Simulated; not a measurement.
# Ionisation energy of 1T-SnS₂ bilayer

1T-SnS₂ bilayer between vacuum on both sides (PBE-D3(BJ), 18 × 18 k-points in the plane). The curve is the electrostatic potential energy of an electron, averaged over planes parallel to the surface; zero is the valence edge.

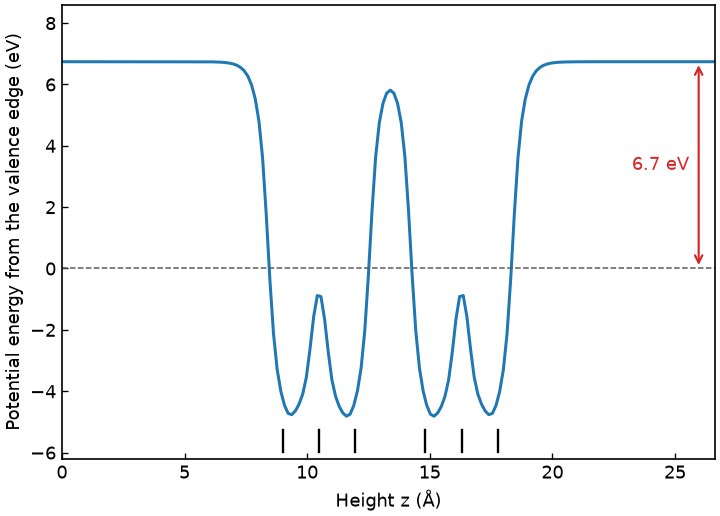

Away from the layers the potential is flat, and its height above the valence edge is the ionisation energy: 6.7 eV on both faces. The ticks at the foot mark the six atomic layers, 8.8 Å from the first to the last. Near the atoms the curve depends on how their cores are smoothed; only its flat parts count here. PBE puts the valence edge too high as a rule, so measured ionisation energies tend to be larger.

Values given without a source come from calculations.

The run (SCF, bands and DOS, PBE-D3(BJ), SnS2, 6 atoms, k-mesh 18×18×1, cutoff 420 eV) took 30 s on 4 threads of Arm Neoverse V1, shared host.
